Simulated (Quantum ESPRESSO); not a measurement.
# CoSi2(111), 3 trilayers against a metal electrode, stepped through the charge of the slab, part 2 of 4

Wanted: a table for CoSi2(111), 3 trilayers against a metal electrode against the charge of the slab, and what can be fitted to it.

Quantum ESPRESSO 7.5; plane-wave DFT, PBE, GBRV ultrasoft pseudopotentials.

So far. Step 2 (Relaxing cell and ions of the reference):  The last row is no step: it is a fresh SCF in the final cell with a new plane-wave basis, +0 meV from the row before.

**3. Relaxing the ions of the reference**

What the set-up leaves free in this member is relaxed.

System of this step: CoSi2(111), 3 trilayers. The cell holds 9 atoms: 6 Si and 3 Co. Its edges and angles: a = 3.787 Å, b = 3.787 Å, c = 22.723 Å, α = 90.0°, β = 90.0°, γ = 120.0°. It derives from CoSi2. Vacuum lies along c.

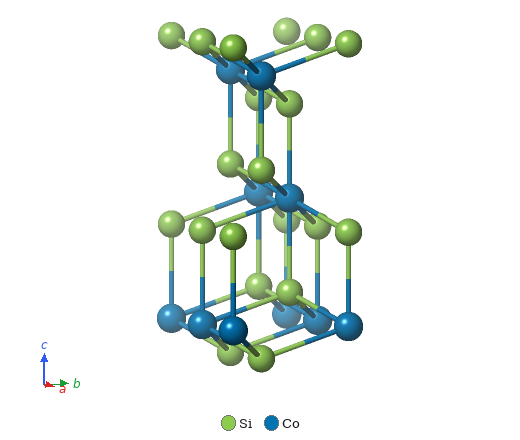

The cell of this step (silicon green, cobalt blue). Bonds to atoms that aren't drawn are left out. 2×1×1 cells are drawn. Some periodic images of atoms are drawn too.

Contents of ref.relax.in:

```
&control
  prefix = 'ref.relax'
  outdir = './out'
  pseudo_dir = './pseudo'
  nstep = 40
  forc_conv_thr = 0.001
  calculation = 'relax'
/
&system
  ibrav = 0
  nat = 9
  ntyp = 2
  ecutwfc = 40
  ecutrho = 200
  occupations = 'smearing'
  smearing = 'mv'
  degauss = 0.02
/
&electrons
  conv_thr = 1e-08
  mixing_beta = 0.4
  electron_maxstep = 120
  mixing_mode = 'local-TF'
/
&ions
/
ATOMIC_SPECIES
  Si  28.0850  si_pbe_v1.uspp.F.UPF
  Co  58.9332  co_pbe_v1.2.uspp.F.UPF
CELL_PARAMETERS angstrom
  3.78696189100000 0.00000000000000 0.00000000000000
  -1.89348094550000 3.27960519997588 0.00000000000000
  0.00000000000000 0.00000000000000 22.72278627677413
ATOMIC_POSITIONS crystal
  Si  0.666666666700 0.333333333300 0.329866167123
  Co  0.000000000000 0.000000000000 0.363892933698
  Si  0.333333333300 0.666666666700 0.397919700274
  Si  0.000000000000 0.000000000000 0.465973233425
  Co  0.333333333300 0.666666666700 0.500000000000
  Si  0.666666666700 0.333333333300 0.534026766575
  Si  0.333333333300 0.666666666700 0.602080299726
  Co  0.666666666700 0.333333333300 0.636107066302
  Si  0.000000000000 0.000000000000 0.670133832877
K_POINTS automatic
  12 12 1 0 0 0
```

The run is started by

```sh
OMP_NUM_THREADS=1 mpirun -n 4 pw.x -nk 4 -in ref.relax.in > ref.relax.out
```

What it wrote:

```text
[banner, memory and clock lines left out]
Program PWSCF v.7.5 starts

          URL

     Message from routine setup:
     using ibrav=0 with symmetry is DISCOURAGED, use correct ibrav instead

     G-vector sticks info

     bravais-lattice index     =            0
     lattice parameter (alat)  =       7.1563  a.u.
     unit-cell volume          =    1904.4549 (a.u.)^3
     number of atoms/cell      =            9
     number of atomic types    =            2
     number of electrons       =        75.00
     number of Kohn-Sham states=           46
     kinetic-energy cutoff     =      40.0000  Ry
     charge density cutoff     =     200.0000  Ry
     scf convergence threshold =      1.0E-08
     mixing beta               =       0.4000
     number of iterations used =            8  local-TF  mixing
     energy convergence thresh.=      1.0E-04
     force convergence thresh. =      1.0E-03
     Exchange-correlation= SLA  PW   PBE  PBE
                           (   1   4   3   4   0   0   0)
     nstep                     =           40

     celldm(1)=   7.156321  celldm(2)=   0.000000  celldm(3)=   0.000000
     celldm(4)=   0.000000  celldm(5)=   0.000000  celldm(6)=   0.000000

     crystal axes: (cart. coord. in units of alat)
               a(1) = (   1.000000   0.000000   0.000000 )
               a(2) = (  -0.500000   0.866025   0.000000 )
               a(3) = (   0.000000   0.000000   6.000268 )

     reciprocal axes: (cart. coord. in units 2 pi/alat)
               b(1) = (  1.000000  0.577350 -0.000000 )
               b(2) = (  0.000000  1.154701  0.000000 )
               b(3) = (  0.000000 -0.000000  0.166659 )

     PseudoPot. # 1 for Si read from file:
     ./pseudo/si_pbe_v1.uspp.F.UPF
     Pseudo is Ultrasoft + core correction, Zval =  4.0
     Generated by new atomic code, or converted to UPF format
     Using radial grid of  899 points,  6 beta functions with:
                l(1) =   0
                l(2) =   0
                l(3) =   1
                l(4) =   1
                l(5) =   2
                l(6) =   2
     Q(r) pseudized with  8 coefficients,  rinner =    0.900   0.900   0.900
                                                       0.900   0.900

     PseudoPot. # 2 for Co read from file:
     ./pseudo/co_pbe_v1.2.uspp.F.UPF
     Pseudo is Ultrasoft + core correction, Zval = 17.0
     Generated by new atomic code, or converted to UPF format
     Using radial grid of  863 points,  6 beta functions with:
                l(1) =   0
                l(2) =   0
                l(3) =   1
                l(4) =   1
                l(5) =   2
                l(6) =   2
     Q(r) pseudized with  8 coefficients,  rinner =    1.200   1.200   1.200
                                                       1.200   1.200

     atomic species   valence    mass     pseudopotential
     Si                4.00    28.08500     Si( 1.00)
     Co               17.00    58.93320     Co( 1.00)

     12 Sym. Ops., with inversion, found ( 6 have fractional translation)

   Cartesian axes

     site n.     atom                  positions (alat units)
         1        Si     tau(   1) = (   0.5000000   0.2886751   1.9792854  )
         2        Co     tau(   2) = (   0.0000000   0.0000000   2.1834551  )
         3        Si     tau(   3) = (  -0.0000000   0.5773503   2.3876248  )
         4        Si     tau(   4) = (   0.0000000   0.0000000   2.7959643  )
         5        Co     tau(   5) = (  -0.0000000   0.5773503   3.0001340  )
         6        Si     tau(   6) = (   0.5000000   0.2886751   3.2043037  )
         7        Si     tau(   7) = (  -0.0000000   0.5773503   3.6126432  )
         8        Co     tau(   8) = (   0.5000000   0.2886751   3.8168129  )
         9        Si     tau(   9) = (   0.0000000   0.0000000   4.0209826  )

     number of k points=    19  Marzari-Vanderbilt smearing, width (Ry)=  0.0200
                       cart. coord. in units 2pi/alat
        k(    1) = (   0.0000000   0.0000000   0.0000000), wk =   0.0138889
        k(    2) = (   0.0000000   0.0962250   0.0000000), wk =   0.0833333
        k(    3) = (   0.0000000   0.1924501   0.0000000), wk =   0.0833333
        k(    4) = (   0.0000000   0.2886751   0.0000000), wk =   0.0833333
        k(    5) = (   0.0000000   0.3849002   0.0000000), wk =   0.0833333
        k(    6) = (   0.0000000   0.4811252   0.0000000), wk =   0.0833333
        k(    7) = (   0.0000000  -0.5773503   0.0000000), wk =   0.0416667
        k(    8) = (   0.0833333   0.1443376   0.0000000), wk =   0.0833333
        k(    9) = (   0.0833333   0.2405626   0.0000000), wk =   0.1666667
        k(   10) = (   0.0833333   0.3367877   0.0000000), wk =   0.1666667
        k(   11) = (   0.0833333   0.4330127   0.0000000), wk =   0.1666667
        k(   12) = (   0.0833333   0.5292377   0.0000000), wk =   0.1666667
        k(   13) = (   0.1666667   0.2886751   0.0000000), wk =   0.0833333
        k(   14) = (   0.1666667   0.3849002   0.0000000), wk =   0.1666667
        k(   15) = (   0.1666667   0.4811252   0.0000000), wk =   0.1666667
        k(   16) = (   0.1666667   0.5773503   0.0000000), wk =   0.0833333
        k(   17) = (   0.2500000   0.4330127   0.0000000), wk =   0.0833333
        k(   18) = (   0.2500000   0.5292377   0.0000000), wk =   0.1666667
        k(   19) = (   0.3333333   0.5773503   0.0000000), wk =   0.0277778

     Dense  grid:    90823 G-vectors     FFT dimensions: (  36,  36, 200)

     Smooth grid:    64967 G-vectors     FFT dimensions: (  30,  30, 180)

     Check: negative core charge=   -0.000011

     Initial potential from superposition of free atoms

     starting charge      71.9960, renormalised to      75.0000

     negative rho (up, down):  6.546E-04 0.000E+00
     Starting wfcs are   63 randomized atomic wfcs

     per-process dynamical memory:   101.8 Mb

     Self-consistent Calculation

     iteration #  1     ecut=    40.00 Ry     beta= 0.40
     Davidson diagonalization with overlap
     ethr =  1.00E-02,  avg # of iterations =  4.6

     negative rho (up, down):  9.967E-03 0.000E+00

     total energy              =    -945.56164534 Ry
     estimated scf accuracy    <      52.30622125 Ry

     iteration #  2     ecut=    40.00 Ry     beta= 0.40
     Davidson diagonalization with overlap
     ethr =  1.00E-02,  avg # of iterations =  5.2

     negative rho (up, down):  2.712E-03 0.000E+00

     total energy              =    -952.72651048 Ry
     estimated scf accuracy    <       7.36656454 Ry

     iteration #  3     ecut=    40.00 Ry     beta= 0.40
     Davidson diagonalization with overlap
[...]
iteration #  7     ecut=    40.00 Ry     beta= 0.40
     Davidson diagonalization with overlap
     ethr =  1.30E-09,  avg # of iterations =  2.0

     negative rho (up, down):  7.628E-04 0.000E+00

     total energy              =    -953.17172768 Ry
     estimated scf accuracy    <       0.00000024 Ry

     iteration #  8     ecut=    40.00 Ry     beta= 0.40
     Davidson diagonalization with overlap
     ethr =  3.19E-10,  avg # of iterations =  2.6

     negative rho (up, down):  7.821E-04 0.000E+00

     total energy              =    -953.17172770 Ry
     estimated scf accuracy    <       0.00000012 Ry

     iteration #  9     ecut=    40.00 Ry     beta= 0.40
     Davidson diagonalization with overlap
     ethr =  1.65E-10,  avg # of iterations =  1.2

     negative rho (up, down):  7.992E-04 0.000E+00

     total energy              =    -953.17172770 Ry
     estimated scf accuracy    <          9.4E-09 Ry

     iteration # 10     ecut=    40.00 Ry     beta= 0.40
     Davidson diagonalization with overlap
     ethr =  1.26E-11,  avg # of iterations =  3.9

     negative rho (up, down):  8.109E-04 0.000E+00

     total energy              =    -953.17172770 Ry
     estimated scf accuracy    <          5.1E-09 Ry

     iteration # 11     ecut=    40.00 Ry     beta= 0.40
     Davidson diagonalization with overlap
     ethr =  6.79E-12,  avg # of iterations =  2.0

     negative rho (up, down):  8.129E-04 0.000E+00

     total energy              =    -953.17172770 Ry
     estimated scf accuracy    <          2.6E-10 Ry

     iteration # 12     ecut=    40.00 Ry     beta= 0.40
     Davidson diagonalization with overlap
     ethr =  3.43E-13,  avg # of iterations =  4.9

     negative rho (up, down):  8.134E-04 0.000E+00

     total energy              =    -953.17172770 Ry
     estimated scf accuracy    <          2.4E-10 Ry

     iteration # 13     ecut=    40.00 Ry     beta= 0.40
     Davidson diagonalization with overlap
     ethr =  3.18E-13,  avg # of iterations =  1.8

     negative rho (up, down):  8.137E-04 0.000E+00

     End of self-consistent calculation

          k = 0.0000 0.0000 0.0000 (  8061 PWs)   bands (ev):

   -92.5744 -92.4424 -92.4424 -55.8939 -55.8939 -55.8871 -55.7839 -55.7839
   -55.7839 -55.7839 -55.7152 -55.7152 -10.5301  -9.5925  -8.0024  -5.6037
    -3.4012  -1.6571  -1.6571  -1.4294  -1.4294  -1.2938  -1.2938  -0.8361
    -0.5209   0.2997   0.2997   0.4579   0.4579   0.5726   0.7370   0.7370
     2.0909   2.5670   2.5670   3.8996   3.8996   4.0121   4.7561   4.9319
     5.0844   5.1856   5.1856   5.7485   5.7485   6.2307

          k = 0.0000 0.0962 0.0000 (  8127 PWs)   bands (ev):

   -92.5744 -92.4424 -92.4424 -55.8940 -55.8939 -55.8871 -55.7840 -55.7840
   -55.7839 -55.7839 -55.7152 -55.7152 -10.4369  -9.5009  -7.9104  -5.5451
    -3.3962  -1.9637  -1.6556  -1.5983  -1.4123  -1.4007  -1.2180  -0.6764
    -0.4828   0.1049   0.1897   0.3668   0.5070   0.5927   0.7362   0.7505
     2.0512   2.2254   2.4038   3.1348   3.5965   4.2442   4.3811   4.7239
     4.8930   4.9735   5.0495   5.8498   6.1501   6.1692

          k = 0.0000 0.1925 0.0000 (  8143 PWs)   bands (ev):

   -92.5744 -92.4424 -92.4424 -55.8944 -55.8940 -55.8871 -55.7843 -55.7843
   -55.7840 -55.7840 -55.7152 -55.7152 -10.1589  -9.2281  -7.6381  -5.3828
    -3.4659  -2.5916  -2.0650  -1.6525  -1.6410  -1.3533  -1.0240  -0.6382
    -0.4483  -0.2133   0.0199   0.1609   0.5166   0.6368   0.7495   0.8254
     1.5986   1.9508   2.0444   2.3873   3.0018   3.0827   4.0732   4.0863
     4.5408   4.8121   5.4313   6.1732   6.1735   6.5851

          k = 0.0000 0.2887 0.0000 (  8128 PWs)   bands (ev):

   -92.5744 -92.4424 -92.4424 -55.8949 -55.8941 -55.8870 -55.7848 -55.7848
   -55.7841 -55.7841 -55.7151 -55.7151  -9.7011  -8.7810  -7.1986  -5.1897
    -3.9185  -3.2834  -2.6363  -1.8870  -1.6034  -1.2835  -1.1807  -0.7419
    -0.5283  -0.2004  -0.0957   0.1278   0.4816   0.6979   0.7734   0.9189
     1.1158   1.5671   1.6522   1.8396   2.0831   2.3748   3.2243   3.8964
     4.3927   4.5650   5.5415   5.9058   6.3309   6.3755

          k = 0.0000 0.3849 0.0000 (  8154 PWs)   bands (ev):

   -92.5743 -92.4423 -92.4423 -55.8953 -55.8943 -55.8870 -55.7853 -55.7853
   -55.7842 -55.7842 -55.7151 -55.7151  -9.0734  -8.1744  -6.6308  -5.3721
    -4.5319  -4.0022  -3.1419  -2.0446  -1.5454  -1.5299  -1.2631  -0.8762
    -0.3921  -0.1430  -0.0769   0.2643   0.4592   0.5208   0.7597   0.8012
     0.8910   1.1787   1.2991   1.3191   1.7876   1.9126   2.4552   3.7748
     4.2186   4.2839   5.0209   5.8073   6.2668   6.2705

          k = 0.0000 0.4811 0.0000 (  8156 PWs)   bands (ev):

   -92.5743 -92.4423 -92.4423 -55.8957 -55.8944 -55.8870 -55.7857 -55.7857
   -55.7843 -55.7843 -55.7150 -55.7150  -8.2956  -7.4515  -6.3569  -5.9702
    -5.1682  -4.2327  -3.6117  -2.2509  -1.5751  -1.4732  -1.3114  -1.1300
    -0.1849  -0.0225   0.0759   0.2159   0.3499   0.4683   0.5429   0.5976
     0.8575   0.9160   1.0285   1.2870   1.5504   1.8229   1.9097   3.6757
     3.9849   4.0961   4.6030   5.7235   6.1730   6.1957

          k = 0.0000-0.5774 0.0000 (  8144 PWs)   bands (ev):

   -92.5743 -92.4423 -92.4423 -55.8958 -55.8944 -55.8869 -55.7858 -55.7858
   -55.7843 -55.7843 -55.7150 -55.7150  -7.5334  -7.2783  -6.6868  -6.2605
    -5.1205  -4.5640  -3.6865  -2.3479  -1.6015  -1.3937  -1.3897  -1.1776
    -0.2514   0.1234   0.1812   0.1986   0.3650   0.3877   0.4738   0.6751
     0.7304   0.9276   0.9322   1.0206   1.5126   1.6895   1.9432   3.5771
     3.8728   4.0445   4.4912   5.7005   6.0999   6.1695

          k = 0.0833 0.1443 0.0000 (  8135 PWs)   bands (ev):

   -92.5744 -92.4424 -92.4424 -55.8943 -55.8940 -55.8871 -55.7842 -55.7842
   -55.7840 -55.7840 -55.7152 -55.7152 -10.2513  -9.3187  -7.7282  -5.4340
    -3.4210  -2.3989  -1.8337  -1.7965  -1.5654  -1.2523  -1.1883  -0.5054
    -0.4896  -0.1477  -0.0665   0.3097   0.5184   0.6187   0.7634   0.7734
     1.8308   1.8560   2.1948   2.6629   2.9295   3.7026   3.8303   4.5669
     4.8539   4.9184   4.9657   6.0725   6.1932   6.5546

          k = 0.0833 0.2406 0.0000 (  8136 PWs)   bands (ev):

   -92.5744 -92.4424 -92.4424 -55.8947 -55.8941 -55.8871 -55.7846 -55.7846
   -55.7841 -55.7841 -55.7151 -55.7151  -9.8833  -8.9586  -7.3719  -5.2451
    -3.6453  -3.0460  -2.3558  -1.9426  -1.6018  -1.3911  -1.0420  -0.7370
    -0.4068  -0.3057  -0.2403   0.2727   0.5393   0.6495   0.7606   0.8798
     1.2703   1.5380   1.9558   2.1079   2.2571   2.6585   3.1574   4.3235
     4.6630   4.8988   5.4287   6.0198   6.1991   6.4709

          k = 0.0833 0.3368 0.0000 (  8107 PWs)   bands (ev):

   -92.5744 -92.4423 -92.4423 -55.8951 -55.8943 -55.8870 -55.7851 -55.7851
   -55.7842 -55.7842 -55.7151 -55.7151  -9.3402  -8.4308  -6.8642  -5.1452
    -4.2559  -3.7325  -2.9197  -1.9651  -1.8212  -1.5975  -1.0523  -0.8722
    -0.4659  -0.2663  -0.1606   0.3250   0.4637   0.6579   0.7408   0.8638
     1.0644   1.1375   1.2873   1.6426   1.9376   2.0838   2.5265   4.0004
     4.4027   4.6372   5.4717   5.7798   6.1209   6.5063

          k = 0.0833 0.4330 0.0000 (  8153 PWs)   bands (ev):

   -92.5743 -92.4423 -92.4423 -55.8955 -55.8944 -55.8870 -55.7855 -55.7855
   -55.7843 -55.7843 -55.7150 -55.7150  -8.6355  -7.7585  -6.2975  -5.6962
    -4.8156  -4.2455  -3.3849  -2.2685  -1.7723  -1.5952  -1.4299  -0.9096
    -0.2637  -0.1814  -0.0155   0.2006   0.3648   0.5134   0.6113   0.7050
     0.8319   0.9578   1.2360   1.3511   1.6232   1.9220   1.9930   3.7715
     4.1363   4.3358   4.9657   5.8608   5.9859   6.5456

          k = 0.0833 0.5292 0.0000 (  8150 PWs)   bands (ev):

   -92.5743 -92.4423 -92.4423 -55.8957 -55.8945 -55.8869 -55.7857 -55.7857
   -55.7844 -55.7844 -55.7150 -55.7150  -7.8040  -7.0904  -6.6556  -6.0208
    -5.1900  -4.4764  -3.6905  -2.3219  -1.8591  -1.8315  -1.3343  -0.9896
    -0.3376   0.0038   0.0930   0.2002   0.2649   0.4677   0.5296   0.6454
     0.7500   0.8949   1.0165   1.1439   1.5022   1.7709   2.0120   3.6168
     3.8079   4.2332   4.7617   5.9007   5.9
[key lines of the parts left out:]
the Fermi energy is     2.1666 ev
convergence has been achieved in  11 iterations
```

The job ended after 8.5 min (4 MPI ranks of Arm Neoverse V1, shared host; peak memory 0.92 GiB; 34 min of CPU time).

Relaxation path:

```csv
step,energy less that of the first step (eV),largest force (eV/Å)
1,0.0000,0.5743
2,-0.0219,0.4703
3,-0.0402,0.3593
4,-0.0576,0.1967
5,-0.0644,0.0803
6,-0.0648,0.0680
7,-0.0651,0.0463
8,-0.0654,0.0236
```

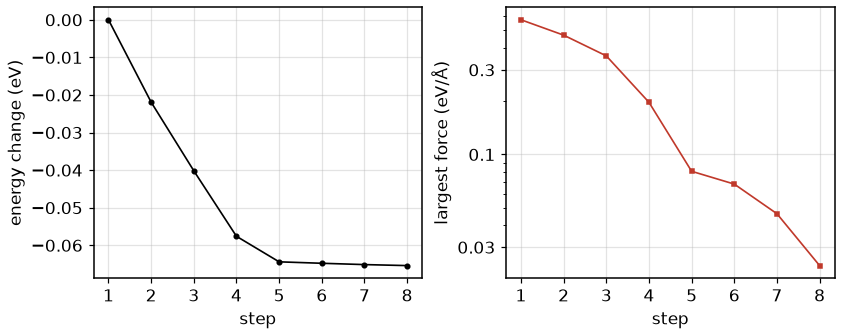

Energy and largest force along the relaxation.

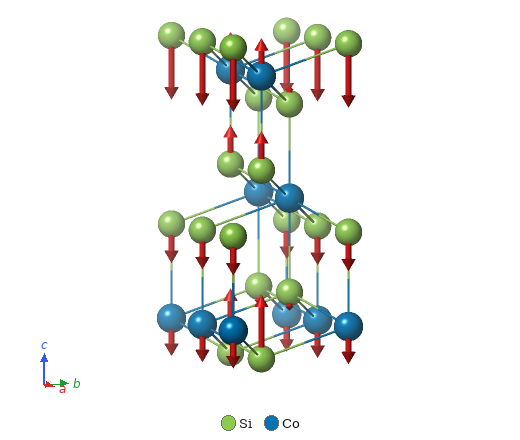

Displacements in the relaxation, exaggerated; the longest in the cell stands for 0.07 Å. Bonds to atoms that aren't drawn are left out. 2×1×1 cells are drawn. Some periodic images of atoms are drawn too.

The atoms that moved most (Å):

```csv
atom,dx,dy,dz,length
Si9,0.000,0.000,-0.071,0.071
Si1,0.000,0.000,0.071,0.071
Si4,0.000,0.000,-0.037,0.037
Si6,0.000,0.000,0.037,0.037
Co2,0.000,0.000,-0.034,0.034
Co8,0.000,0.000,0.034,0.034
Si3,0.000,0.000,-0.009,0.009
Si7,0.000,0.000,0.009,0.009
```

The relaxation lowers the energy by 7 meV an atom.

Read from the output:

- free energy: -12968.5623 eV
- Fermi energy: 2.167 eV

(Part 2 of 4 ends here.)

[Logs are printed without paths, hosts, clocks, repeated set-up lines and the standing remarks that a program may print on its own settings, such as how far it seeks lower states.]

[Hosts, paths, dates, database ids (printed as entryN), source tags and the programs' standing remarks are cut or masked in the printed files.]

[Maps of the electrostatic potential energy from the unnamed code leave out the sawtooth potential of an applied field or a dipole correction, so their vacuum need not be flat; planar profiles and work functions include it.]
